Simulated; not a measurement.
# Antimonene 5 layers from above and from the side

Antimonene 5 layers; a = 4.066 Å in the plane. Cell and atoms were relaxed with PBE with D3(BJ) dispersion.

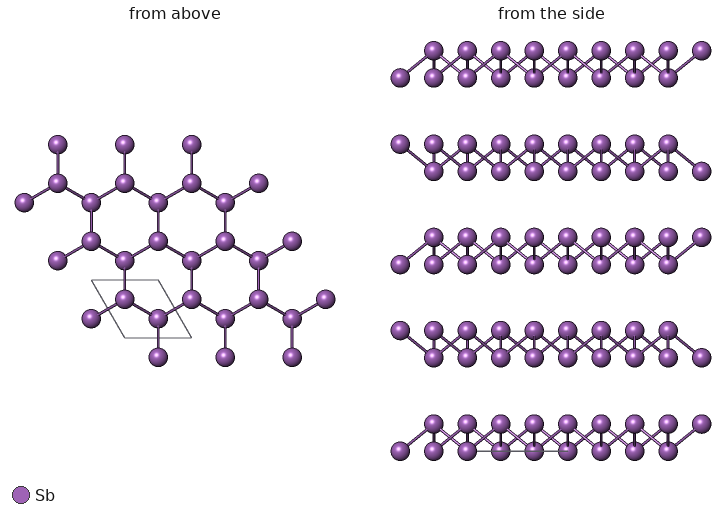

Five layers lie on one another. The gap between them, from the highest nuclei of one to the lowest of the next, measures 4.00 or 4.02 Å, and no bonds cross it. The closest atoms on its two sides are 4.02 Å apart. Around each Sb lie three Sb, 2.87 Å away.

Run time: 7.1 min on 4 threads of Arm Neoverse V2, shared host (cell relaxation, PBE-D3(BJ), Sb, 10 atoms, k-mesh 12×12×1, cutoff 420 eV).
